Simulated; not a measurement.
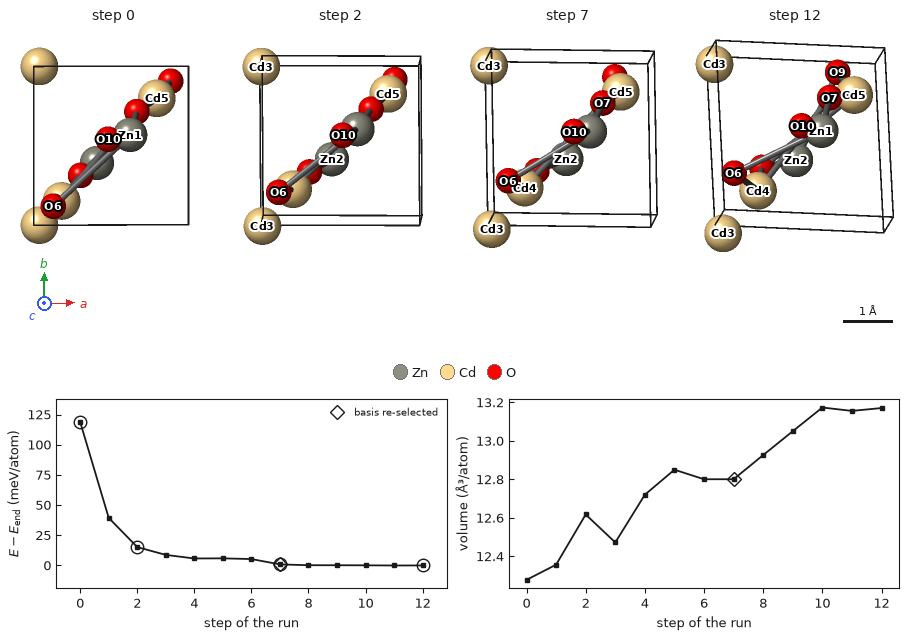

Frames of a relaxation of a crystal of Zn$_{2}$Cd$_{3}$O$_{5}$ (a generated structure, set up in P1) (coarse preliminary run), marked on the history of the run. A ball-and-stick model of the cell of the calculation, reduced to other axes, seen along the c axis. Lengths and directions refer to the drawn axes.

Level of theory: DFT PBE, scalar-relativistic, plane waves, PAW.

The input:
```yaml
crystal:
  lattice:
    - [0.0280531356, -3.3072340889, 0.0615471352]
    - [3.233805349, -0.0280531356, 0.0075276087]
    - [-1.6047163029, 1.4533217221, 11.4505791763]
  atoms:
    - { symbol: Zn, position: [0.5671520139, 0.6230999203, 0.1911059789] }
    - { symbol: Zn, position: [0.3911762036, 0.4080484883, 0.8056242992] }
    - { symbol: Cd, position: [1.0003486273, 0.0360293144, 0.9902592628] }
    - { symbol: Cd, position: [0.1522441696, 0.1792243168, 0.4070091108] }
    - { symbol: Cd, position: [0.7974891979, 0.7947726921, 0.6021032949] }
    - { symbol: O, position: [0.1193289014, 0.1253217032, 0.1901957078] }
    - { symbol: O, position: [0.7137986022, 0.6663777744, 0.3774341015] }
    - { symbol: O, position: [0.3130427492, 0.3021720353, 0.6088234996] }
    - { symbol: O, position: [0.9048932262, 0.8849880473, 0.8048323836] }
    - { symbol: O, position: [0.5405263088, 0.4799657081, 0.0226123611] }
basis:
  ecutwfc: 420
kpoints:
  mp_grid: { grid: [6, 6, 6] }
hamiltonian:
  xc: pbe
scf:
  occupations: { method: gaussian, width: 0.2 }
  lower_state_search: "off"
output:
  forces: true
  stress: true
  eigenvalues: true
relax:
  adjacent_minimum: "off"
  f_tol: 0.025
  max_steps: 60
  cell: { stress_tol: 0.25 }
```

Run as
```bash
dft run input.yaml --threads 4 --pin off --max-ram 8192MiB --backend cpu --events-out ev --progress --plain --runs-dir out
```

Question: Describe the path.

Answer: The run was cut off at its time limit before the relaxation converged, so the last structure is only a point on the way. Over 11 accepted moves (12 points after the start) the energy falls by 119 meV per atom. Largest force component: 1.9 eV/Å at the start, 0.0028 eV/Å at the end. The pressure goes from 3.71 to 0.01 GPa. At 1 point the geometry stayed and the basis and grid were re-selected for the new cell (energy shift of 4.4 meV per atom at most each time). The largest move relative to the cell is that of O6, 0.46 Å roughly along [−1 2 0]. By element the largest moves are O 0.46 Å, Zn 0.29 Å, Cd 0.23 Å. Cell: a 3.234 → 3.533 Å (+9.2 %), b 3.308 → 3.534 Å (+6.8 %), c 11.653 → 10.844 Å (−6.9 %), α 83.8° → 81.5°, β 82.2° → 81.5°, γ 89.0° → 94.5°. Volume +7.3 %. Some distances before and after: Zn2–O9 2.377 → 3.296 Å, Zn1–O6 2.414 → 3.296 Å, Zn2–O9 (another image) 2.353 → 2.940 Å, Cd5–O8 2.316 → 2.900 Å. Bond angles that change, for instance: Cd3–O9–Cd5 174.1° → 143.7°, O9–Zn2–O9 93.9° → 122.6°, Zn2–O9–Zn2 93.9° → 122.6°. The space group (tolerance 0.01 Å) goes from P1 (No. 1) to C2 (No. 5). Cost: 9.7 min on 4 threads of Intel(R) Xeon(R) Processor @ 2.50GHz (Skylake/Cascade Lake), on a shared host, peak memory 1 GiB. From step 0 to 2: O10 moves most (0.29 Å), volume +2.8 %, energy −104 meV per atom. From step 2 to 7: O9 moves most (0.20 Å), volume +1.5 %, energy −14.4 meV per atom. From step 7 to 12: Cd atoms move most (0.13 Å), volume +2.9 %, energy −0.9 meV per atom.

```csv
step,"E − E(0), meV/atom","largest force component, eV/Å","pressure, GPa","volume, Å³/atom",note
0,0.00,1.9403,3.71,12.278,
1,-79.49,1.0272,1.25,12.357,
2,-103.70,0.2860,-1.42,12.618,
3,-110.19,0.1842,1.46,12.472,
4,-113.15,0.0773,0.31,12.720,
5,-113.05,0.0425,-0.37,12.850,
6,-113.63,0.0104,0.04,12.801,
7,-118.06,0.0124,0.52,12.801,"same geometry, new basis"
8,-118.74,0.0274,0.22,12.927,
9,-118.75,0.0681,0.25,13.051,
10,-118.82,0.0184,-0.23,13.174,
11,-118.96,0.0266,0.17,13.156,
12,-118.92,0.0028,0.01,13.171,
```
